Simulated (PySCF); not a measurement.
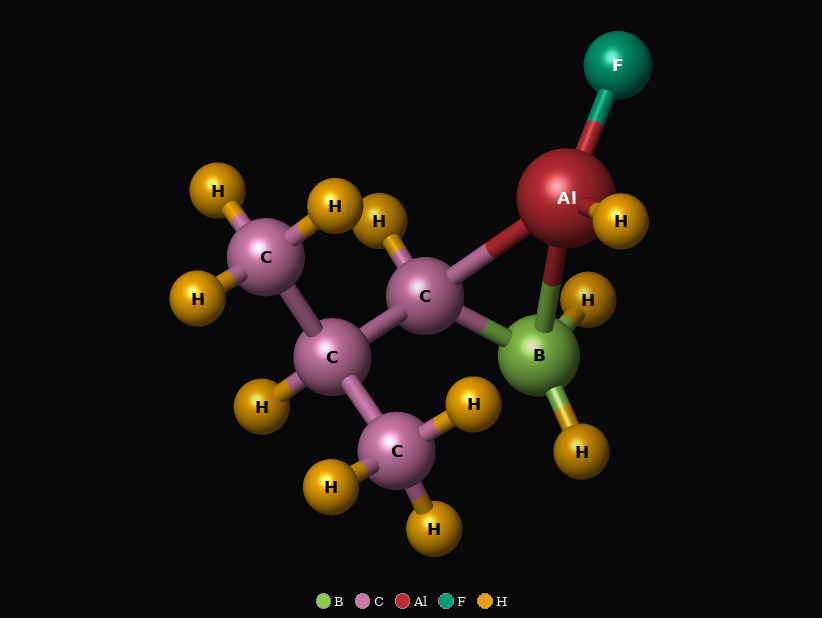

The picture shows a molecular structure as a ball-and-stick model.

Computed geometry: GFN2-xTB optimisation. No frequency run is at hand to confirm it as a minimum.

What does the picture show?

It has 18 atoms: 4 carbon, 11 hydrogen, 1 aluminium, 1 boron and 1 fluorine (C₄H₁₁AlBF). This geometry has C1 symmetry. Coordination, clear cases only: 3 C tetrahedral.

Time and hardware: the TDDFT CAM-B3LYP/def2-SVPD run behind this (18 atoms in its input) took 1.7 min (wall time) on one thread of Arm Neoverse N1, with a peak memory of 1.1 GiB. The host was shared, so the time is rough.
